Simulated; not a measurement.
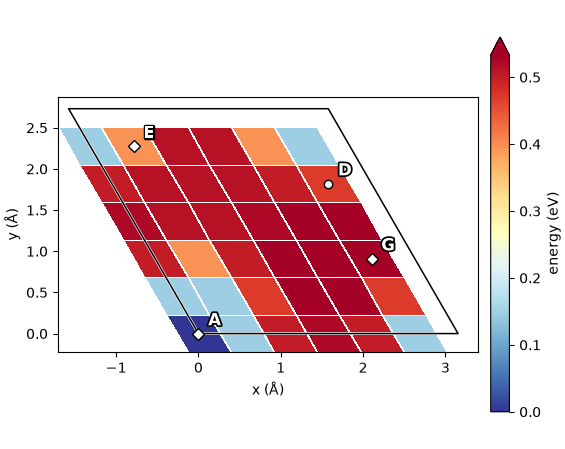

S on a two-dimensional sheet of MoS₂ of the 1H type (3 atoms of substrate and one adsorbate in a 1 × 1 cell). S is moved over the surface cell; relaxed at each place: the height of the adsorbate's atoms; substrate rigid; the origin of the map has the adsorbate above S2. Places are given modulo a cell vector. The map is drawn in real space over the plane of the surface. The scan uses a 6 × 6 grid; 10 points were computed and 26 follow by symmetry. Energies: eV, counted from the lowest grid point. The relaxed height changes by up to 1.3 Å between neighbouring points. The magnetic moment jumps between some neighbouring points. With one adsorbate in each 1 × 1 cell, its nearest image is 3.2 Å away, so neighbouring adsorbates interact. All numbers below come from DFT PBE+D3(BJ), scalar-relativistic, plane waves, PAW. Settings: cutoff 420 eV, k-mesh 9×9×1, gaussian smearing 0.05 eV, spin-polarised.

The picture shows one coloured cell a grid point, the outline of one cell of the plane, one colour for all values above the top of the scale, lettered points.

**Rank the lettered points by energy, lowest first.**

A (0.000 eV), E (0.394 eV), D (0.469 eV), G (0.533 eV).

PAW datasets: the set soft_1.

Time and hardware: the run behind this (4 atoms in its input) needed 16 min (wall time) on one thread of AMD EPYC 9R45 (Zen 5). Launch command: `dft run input.yaml --threads 1 --pin off --max-ram 3072MiB --backend cpu --events-out ev --progress --plain --runs-dir out`. The host was shared, so the time is rough. The program was a development build.
